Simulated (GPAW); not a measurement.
# Deformation density of AgO

AgO (space group F4̄3m, No. 216), a = 5.045 Å. The map shows the electron density less that of free, spherical, neutral atoms set at the same places, in a plane through a Ag atom and its nearest O neighbour. It comes from a density by PBE in GPAW (a 550 eV cutoff and 6 × 6 × 6 k-points). The geometry is the one relaxed with PBE. Red marks more electrons than in the free atoms, blue fewer; grey discs hide the 0.65 Å about each nucleus in or near the plane.

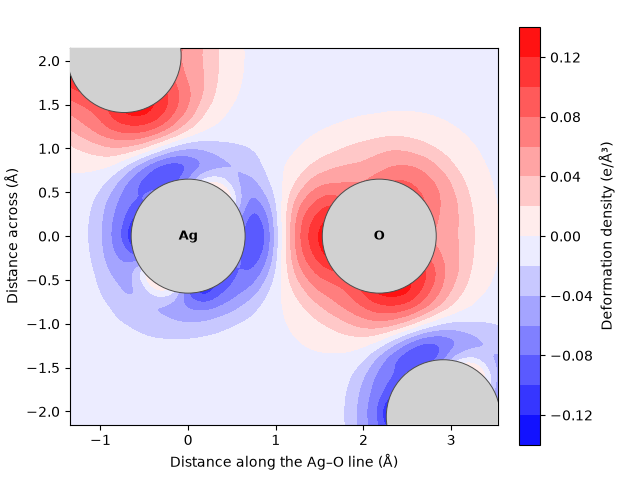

Ag and O are 2.18 Å apart. Halfway between them the deformation density is 0.012 e/Å³. In this plane O sits in a shell of extra electrons and Ag in one of missing electrons. Summed over the region nearest to each atom, the charges are O −0.37 e and Ag +0.37 e (positive: electrons lost). The run says nothing on whether this crystal structure is the stable one.

Unless a measurement is named, the values are calculated.

Measured cost: 5.2 s on 4 MPI ranks of Arm Neoverse V1, shared host (GPAW, SCF and density, PBE, AgO, 2 atoms, k-mesh 6×6×6, cutoff 550 eV).
